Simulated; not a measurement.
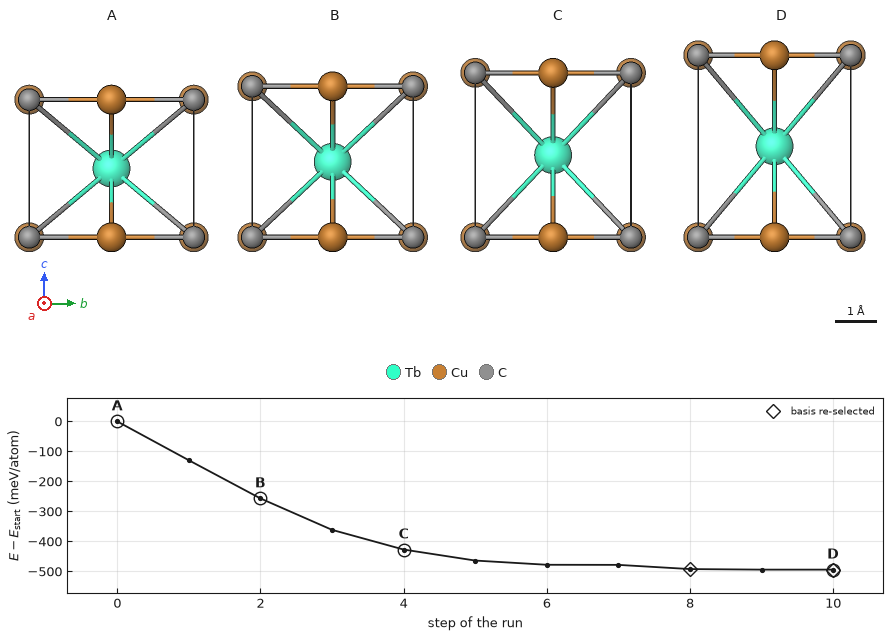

Frames of a relaxation of crystalline TbCu$_{2}$C (a generated structure, set up in P4/mmm) (coarse preliminary run), marked on the history of the run. Style: ball-and-stick. Shown: the cell of the calculation, along the a axis.

All numbers below come from DFT PBE, scalar-relativistic, plane waves, PAW; 4f electrons in the core of a trivalent norm-conserving potential. Settings: plane-wave cutoff 690 eV; k-point mesh 4 × 4 × 6; occupations gaussian; smearing width 0.1 eV; no spin polarisation; cell and atoms relaxed; force threshold 0.04 eV/Å; at most 70 steps.

> Describe the path.

Over 8 accepted moves (10 points after the start) the energy falls by 494 meV per atom. All forces vanish by symmetry, so only the cell relaxes. Pressure: 8.66 GPa at the start and 0.03 GPa at the end. The SCF was repeated twice at an unchanged geometry on a basis and grid sized afresh for the cell, which shifted the energy by 14.0 meV per atom at most. The atoms keep their places relative to the cell (all moves are under 0.005 Å). The drawn cell changes as follows: a = b 4.095 → 3.797 Å (−7.3 %), c 3.426 → 4.531 Å (+32.2 %); the volume changes by +13.7 %. Some distances before and after: Tb–Tb 3.426 → 4.531 Å, Cu–Tb 2.670 → 2.956 Å, C–Cu 2.047 → 1.899 Å, C–Tb 3.364 → 3.513 Å. Bond angles that change, for instance: Tb–Cu–Tb 79.8° → 100.1°, Tb–Cu–Tb 100.2° → 79.9°. The space group stays P4/mmm (No. 123). From step 0 to 2: volume +4.8 %, energy −257 meV per atom. From step 2 to 4: volume +2.2 %, energy −170 meV per atom. From step 4 to 10: volume +6.2 %, energy −66.9 meV per atom.

```tsv
step	E − E(0), meV/atom	pressure, GPa	volume, Å³/atom	note
0	0.00	8.66	14.362	
1	-129.38	3.77	14.925	
2	-256.52	3.05	15.051	
3	-361.24	3.76	15.121	
4	-426.86	2.98	15.376	
5	-463.54	1.77	15.691	
6	-477.59	0.25	16.064	
7	-477.93	-0.01	16.135	
8	-491.93	0.81	16.135	same geometry, new basis
9	-493.74	0.03	16.331	
10	-493.76	0.03	16.331	same geometry, new basis
```

Limits of the set-up: the k-point mesh is coarse for a cell with partly filled bands.

Timing: the PBE cell relaxation behind this (4 atoms in its input) needed 2.4 min on one thread of Intel Xeon at 2.5 GHz (Skylake/Cascade Lake), with a peak memory of 0.44 GiB. The command was `dft run input.yaml --threads 1 --pin off --max-ram 2560MiB --backend cpu --events-out ev --progress --plain --runs-dir out`. The host was shared, so the time is rough. The program was a development build.
